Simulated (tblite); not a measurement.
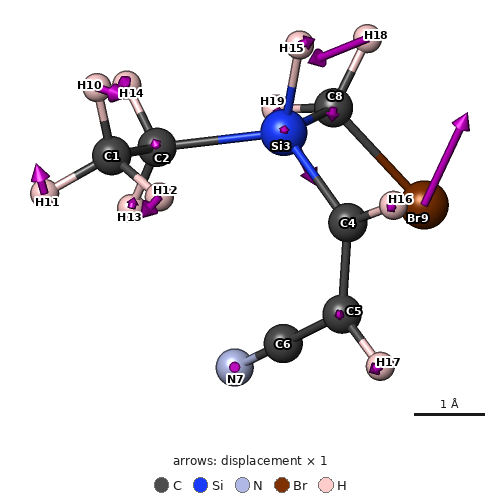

This is a relaxation of C$_{6}$H$_{10}$BrNSi. The starting structure is drawn; purple arrows show the displacements, at their true length. The two geometries are superimposed by the best rigid fit.

The picture is a ball-and-stick view, seen at a tilt.

All numbers below come from GFN2-xTB geometry optimisation, gas phase in tblite 0.8.0. 

### What did the optimiser do to the structure, and how much energy did it gain?

After 128 geometry steps the energy has fallen by 0.555 eV. Br9 moves most after the best rigid fit: 1.53 Å. By element the largest moves are Br 1.53 Å, H 1.26 Å, C 0.22 Å, N 0.13 Å, Si 0.12 Å. Near-neighbour distances that change, for instance: Si3–C4 1.818 → 1.896 Å, C2–Si3 1.827 → 1.900 Å, Si3–C8 1.877 → 1.913 Å, C1–H12 1.117 → 1.088 Å. Bond angles that change, for instance: C2–Si3–H15 105.7° → 113.2°, Si3–C2–H13 116.3° → 109.9°, C4–Si3–C8 112.9° → 107.4°. Among other motions, groups turn about Si3–C8 by about 65°, C1–C2 by about 25°. The run took 2.3 s on 1 thread of Arm Neoverse N1, with other jobs on the host.
